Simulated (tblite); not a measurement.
**C2H4ClSi2 (charge −1): saddle-point search**

C2H4ClSi2, charge −1, computed with GFN2-xTB saddle search (eigenvector following) and harmonic vibrations, gas phase (tblite 0.8.0).

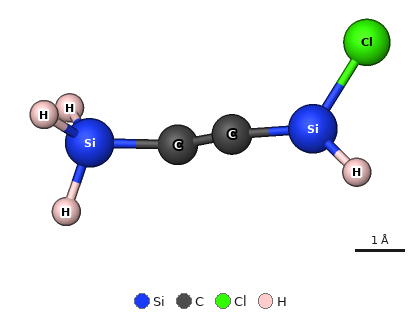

**Figure 1.** The input geometry (ball-and-stick view, seen at a tilt).

Input
```
{"job": {"xc": "GFN2-xTB", "basis": "xTB", "kind": "saddle"}, "charge": -1, "multiplicity": 1}
Si    -1.293117    -1.681977    -0.161113
C     -0.183058    -0.281136    -0.417203
C      0.578575     0.633076    -0.018365
Si     1.728959     1.926898     0.253450
Cl     1.024345     3.899570     0.568998
H     -2.585609    -1.387868    -0.839880
H     -1.748363    -2.252522     1.152716
H     -0.688009    -2.864857    -0.832835
H      3.166278     2.008817     0.294232
```

The first line tells a small driver script what to run in tblite; the rest is the geometry in Å.

Run as:
```bash
OMP_NUM_THREADS=1 python <driver script> task.json out
```

What the program printed
```
step      E/eV     max force
  0    -392.83061   0.0511
  1    -392.83315   0.0341
  2    -392.83327   0.0062
  3    -392.83328   0.0024
lowest wavenumbers (cm-1): -549.4 64.8 102.1 124.7 168.3 283.6
```

Trajectory as extended XYZ (Å, eV, eV/Å), 4 frames, from step=0 to step=3
```
9
Properties=species:S:1:pos:R:3:forces:R:3 step=0 energy=-392.83061
Si   -1.2931   -1.6820   -0.1611   -0.0100  -0.0130   0.0060
C    -0.1831   -0.2811   -0.4172    0.0250   0.0320  -0.0310
C     0.5786    0.6331   -0.0184   -0.0330  -0.0370  -0.0120
Si    1.7290    1.9269    0.2534    0.0270  -0.0080   0.0140
Cl    1.0243    3.8996    0.5690   -0.0060   0.0090  -0.0010
H    -2.5856   -1.3879   -0.8399    0.0090   0.0040   0.0150
H    -1.7484   -2.2525    1.1527    0.0120   0.0090  -0.0050
H    -0.6880   -2.8649   -0.8328   -0.0010   0.0080   0.0090
H     3.1663    2.0088    0.2942   -0.0230  -0.0050   0.0050
9
Properties=species:S:1:pos:R:3:forces:R:3 step=1 energy=-392.83315
Si   -1.2842   -1.6740   -0.1643    0.0120   0.0220  -0.0070
C    -0.1724   -0.2844   -0.4963   -0.0040  -0.0080   0.0240
C     0.5772    0.6270   -0.0624    0.0040   0.0010  -0.0070
Si    1.7191    1.9158    0.2623    0.0070  -0.0230  -0.0060
Cl    1.0082    3.8919    0.5508    0.0020  -0.0020   0.0010
H    -2.5995   -1.3758   -0.7935    0.0130  -0.0030   0.0070
H    -1.6868   -2.2234    1.1745    0.0060   0.0080  -0.0160
H    -0.7157   -2.8712   -0.8430   -0.0050   0.0070   0.0060
H     3.1541    1.9939    0.3719   -0.0340  -0.0020  -0.0020
9
Properties=species:S:1:pos:R:3:forces:R:3 step=2 energy=-392.83327
Si   -1.2841   -1.6740   -0.1650   -0.0020  -0.0030   0.0020
C    -0.1719   -0.2856   -0.4897   -0.0010  -0.0010  -0.0060
C     0.5779    0.6267   -0.0606    0.0020   0.0030   0.0020
Si    1.7191    1.9158    0.2615    0.0010   0.0020   0.0000
Cl    1.0079    3.8915    0.5511    0.0000   0.0000   0.0000
H    -2.5977   -1.3747   -0.7951    0.0000   0.0000   0.0000
H    -1.6877   -2.2228    1.1724    0.0000  -0.0010   0.0000
H    -0.7159   -2.8710   -0.8430    0.0000   0.0000   0.0000
H     3.1525    1.9940    0.3685    0.0010   0.0000   0.0010
9
Properties=species:S:1:pos:R:3:forces:R:3 step=3 energy=-392.83328
Si   -1.2839   -1.6737   -0.1650   -0.0010  -0.0010   0.0010
C    -0.1718   -0.2855   -0.4928   -0.0010  -0.0010  -0.0010
C     0.5775    0.6268   -0.0624    0.0010   0.0020   0.0010
Si    1.7186    1.9155    0.2619    0.0000   0.0000   0.0000
Cl    1.0080    3.8916    0.5505    0.0000   0.0000   0.0000
H    -2.5983   -1.3748   -0.7934    0.0000   0.0000   0.0000
H    -1.6855   -2.2220    1.1732    0.0000   0.0000  -0.0010
H    -0.7166   -2.8711   -0.8432    0.0000   0.0000   0.0000
H     3.1520    1.9932    0.3714   -0.0010   0.0000   0.0000
```

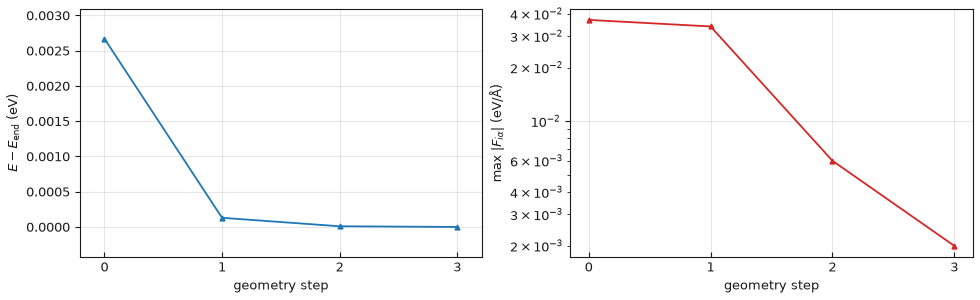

**Figure 2.** Progress of the saddle-point search, step by step (steps are counted from 0).

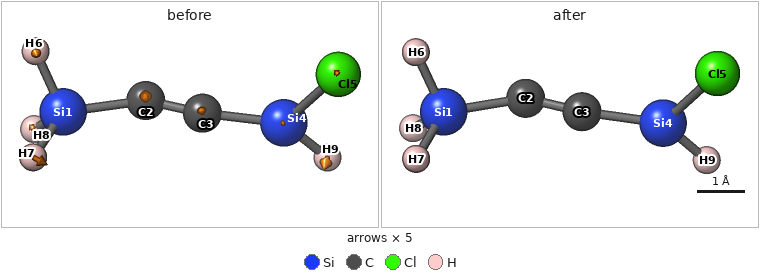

**Figure 3.** Before (left) and after (right) the saddle-point search, at one scale (ball-and-stick view, seen at a tilt). The orange arrows give the displacements, magnified 5 times. H9 moves most after the best rigid fit: 0.080 Å. Largest moves by element: H 0.080 Å, C 0.077 Å, Cl 0.026 Å, Si 0.018 Å. Among the angles that change: Si1–C2–C3 153.3° → 149.5°. Over 3 geometry steps the energy falls by 0.003 eV. The largest force component goes from 0.037 to 0.002 eV/Å. (Atoms are counted from 1 in the order of the input.)

Summary

| quantity | value |
| --- | --- |
| outcome | converged |
| total energy | −392.8333 eV |
| point group | C1 |
| hardware | 1 CPU thread, shared host |
| wall time | 3.8 s |
| peak memory | 0.2 GiB |

Hardware used: one thread of AMD EPYC 7R43. The machine was shared with other jobs.
